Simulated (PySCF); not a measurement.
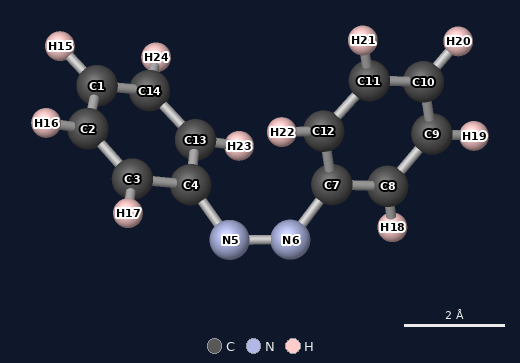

This is the input geometry for a relaxation of C$_{12}$H$_{10}$N$_{2}$. Style: ball-and-stick. Shown face on.

The start comes from GFN2-xTB. Its atoms were then displaced at random by about 0.01 Å.

The calculation used PySCF, PBE0-D3(BJ)/def2-SVP geometry optimisation, gas phase.

```xyz
24

C    -3.4163    0.4829    0.1001
C    -3.4080   -0.8344    0.4577
C    -2.3497   -1.6234    0.0968
C    -1.2153   -1.0619   -0.5870
N    -0.2538   -1.9288   -1.0348
N     0.9477   -1.6853   -1.0303
C     1.5907   -0.6390   -0.3792
C     2.6650   -0.0103   -1.0368
C     3.3729    0.9694   -0.3666
C     3.0777    1.2998    0.9370
C     2.0401    0.6559    1.6007
C     1.2970   -0.2958    0.9519
C    -1.3156    0.2953   -0.9581
C    -2.4002    1.0593   -0.6113
H    -4.2902    1.1091    0.3620
H    -4.2250   -1.2456    1.0204
H    -2.2886   -2.6538    0.3758
H     2.8601   -0.2877   -2.0456
H     4.1808    1.4523   -0.9010
H     3.6351    2.0664    1.4379
H     1.8109    0.9091    2.6095
H     0.5006   -0.8299    1.4545
H    -0.4628    0.7181   -1.5385
H    -2.4173    2.0981   -0.9207
```

Q: Predict the outcome.

A: The largest move after the best rigid fit is that of H15, 0.24 Å. Largest moves by element: H 0.24 Å, C 0.16 Å, N 0.12 Å. Among the contacts that change: C4–N5 1.370 → 1.420 Å, C3–C4 1.439 → 1.399 Å, C1–C2 1.365 → 1.395 Å, N6–C7 1.390 → 1.420 Å. Among the angles between lasting bonds that change: N5–N6–C7 127.2° → 123.5°, C3–C4–C13 116.4° → 120.0°, C2–C1–C14 122.6° → 119.8°. After 8 geometry steps the energy has fallen by 30.9 kJ/mol. Cost: 3.2 min on 2 threads of Intel(R) Xeon(R) Platinum 8488C, with other jobs on the host.

Step by step:

```
step  E − E(0), kJ/mol
   0              0.00
   1            -29.93
   2            -30.04
   3            -30.81
   4            -30.80
   5            -30.87
   6            -30.89
   7            -30.90
   8            -30.91
```

Final geometry:

```xyz
24

C    -3.3028    0.5743    0.1597
C    -3.3040   -0.7729    0.5223
C    -2.2779   -1.6116    0.0989
C    -1.2133   -1.0903   -0.6440
N    -0.2390   -2.0130   -1.1078
N     0.9792   -1.8007   -1.0622
C     1.5582   -0.7007   -0.3759
C     2.5902   -0.0175   -1.0280
C     3.2490    1.0239   -0.3823
C     2.9216    1.3510    0.9338
C     1.9282    0.6322    1.6003
C     1.2384   -0.3862    0.9515
C    -1.2176    0.2581   -1.0246
C    -2.2670    1.0797   -0.6274
H    -4.1184    1.2280    0.4767
H    -4.1212   -1.1781    1.1235
H    -2.2763   -2.6769    0.3393
H     2.8542   -0.3150   -2.0451
H     4.0374    1.5722   -0.9034
H     3.4524    2.1560    1.4470
H     1.6844    0.8699    2.6384
H     0.4579   -0.9453    1.4703
H    -0.4039    0.6538   -1.6348
H    -2.2738    2.1289   -0.9321
```

After the run, drawn alike:

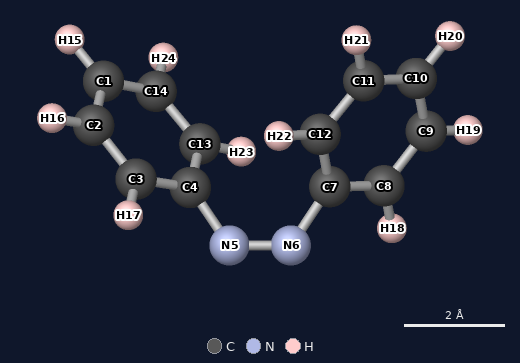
